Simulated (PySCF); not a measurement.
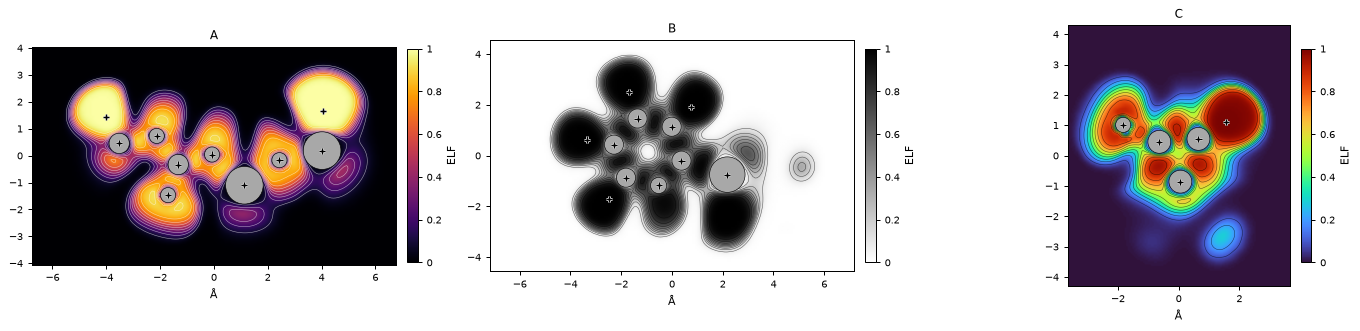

The electron localisation function of 3 systems, each on a plane through atoms (crosses mark nuclei in the plane; grey discs cover the cores).

All numbers below come from PBE0/pcSseg-1, SCF density, gas phase, non-relativistic (PySCF 2.14.0).

System 1: C4H4F2, the plane of atoms C3, C5 and C4. Geometry: GFN2-xTB.

```yaml
atoms:
  - { symbol: F, position_ang: [-1.9721, -0.4314, -1.0417] }
  - { symbol: C, position_ang: [-0.9814, -0.7824, -0.1531] }
  - { symbol: C, position_ang: [-0.1822, 0.4379, 0.2467] }
  - { symbol: C, position_ang: [1.0587, 0.8436, -0.5508] }
  - { symbol: C, position_ang: [1.2501, 0.3144, 0.6140] }
  - { symbol: F, position_ang: [2.0592, -0.0966, 1.5649] }
  - { symbol: H, position_ang: [-0.3543, -1.5262, -0.6560] }
  - { symbol: H, position_ang: [-1.4884, -1.2334, 0.7078] }
  - { symbol: H, position_ang: [-0.7946, 1.2123, 0.7016] }
  - { symbol: H, position_ang: [1.4139, 1.2667, -1.4561] }
```

System 2: C7H12N2Si (SMILES CCN[SiH2]c1ccccn1), the plane of atoms C5, N10 and C9. Geometry: GFN2-xTB.

```yaml
atoms:
  - { symbol: C, position_ang: [-3.7037, 0.1484, 0.3874] }
  - { symbol: C, position_ang: [-2.8369, -0.2883, -0.7911] }
  - { symbol: N, position_ang: [-1.4301, -0.3609, -0.4701] }
  - { symbol: Si, position_ang: [-0.4077, 1.0231, -0.4540] }
  - { symbol: C, position_ang: [1.2982, 0.3535, 0.0042] }
  - { symbol: C, position_ang: [2.0782, -0.3982, -0.8693] }
  - { symbol: C, position_ang: [3.3199, -0.8511, -0.4597] }
  - { symbol: C, position_ang: [3.7518, -0.5342, 0.8186] }
  - { symbol: C, position_ang: [2.9093, 0.2215, 1.6195] }
  - { symbol: N, position_ang: [1.7237, 0.6516, 1.2290] }
  - { symbol: H, position_ang: [-3.4028, 1.1383, 0.7205] }
  - { symbol: H, position_ang: [-3.5908, -0.5454, 1.2182] }
  - { symbol: H, position_ang: [-4.7514, 0.1758, 0.0990] }
  - { symbol: H, position_ang: [-3.1705, -1.2710, -1.1440] }
  - { symbol: H, position_ang: [-2.9480, 0.4242, -1.6104] }
  - { symbol: H, position_ang: [-1.2507, -1.0754, 0.2221] }
  - { symbol: H, position_ang: [-0.7330, 2.1082, 0.4807] }
  - { symbol: H, position_ang: [-0.4217, 1.5262, -1.8344] }
  - { symbol: H, position_ang: [1.7036, -0.6225, -1.8565] }
  - { symbol: H, position_ang: [3.9416, -1.4392, -1.1212] }
  - { symbol: H, position_ang: [4.7132, -0.8626, 1.1831] }
  - { symbol: H, position_ang: [3.1973, 0.4971, 2.6274] }
```

System 3: C2H8O4Si2 (SMILES COC(=O)O[SiH2]O[SiH3]), the plane of atoms Si6, O7 and Si8. Geometry: GFN2-xTB.

```yaml
atoms:
  - { symbol: C, position_ang: [3.6920, 0.5497, 0.3082] }
  - { symbol: O, position_ang: [2.3041, 0.7202, 0.5653] }
  - { symbol: C, position_ang: [1.4863, -0.0565, -0.1412] }
  - { symbol: O, position_ang: [1.8442, -0.8649, -0.9520] }
  - { symbol: O, position_ang: [0.2380, 0.1860, 0.1738] }
  - { symbol: Si, position_ang: [-0.9817, -0.6535, -0.5703] }
  - { symbol: O, position_ang: [-2.2672, -0.0144, 0.1388] }
  - { symbol: Si, position_ang: [-3.8444, 0.2073, 0.4611] }
  - { symbol: H, position_ang: [4.2033, 1.2514, 0.9619] }
  - { symbol: H, position_ang: [3.9977, -0.4749, 0.5274] }
  - { symbol: H, position_ang: [3.9141, 0.7665, -0.7381] }
  - { symbol: H, position_ang: [-0.8758, -2.0635, -0.2319] }
  - { symbol: H, position_ang: [-0.9909, -0.3360, -1.9891] }
  - { symbol: H, position_ang: [-3.8669, 1.2487, 1.4823] }
  - { symbol: H, position_ang: [-4.4871, 0.6131, -0.7872] }
  - { symbol: H, position_ang: [-4.3733, -1.0704, 0.9340] }
```

### Match each panel to its system.

Panel A is system 3, C2H8O4Si2: the plane holds C, O, Si and H. C–O (1.20 Å): the ELF peaks at about 0.85 between the atoms (a multiple bond). Panel B is system 2, C7H12N2Si: the plane holds Si, C, N and H. C–N (1.32 Å): the ELF peaks at about 0.90 between the atoms, as expected for localised, covalent bonding. Panel C is system 1, C4H4F2: the plane holds C, F and H. C–C (1.29 Å): the ELF peaks at about 0.85 between the atoms: a short, multiple covalent bond.

Time and hardware: 3 timed runs behind this (PBE0/pcSseg-1 NMR shielding; inputs of 10 to 22 atoms) took 21 s to 2.1 min of wall time each, on one thread of Arm Neoverse N1. The hosts were shared with other jobs.
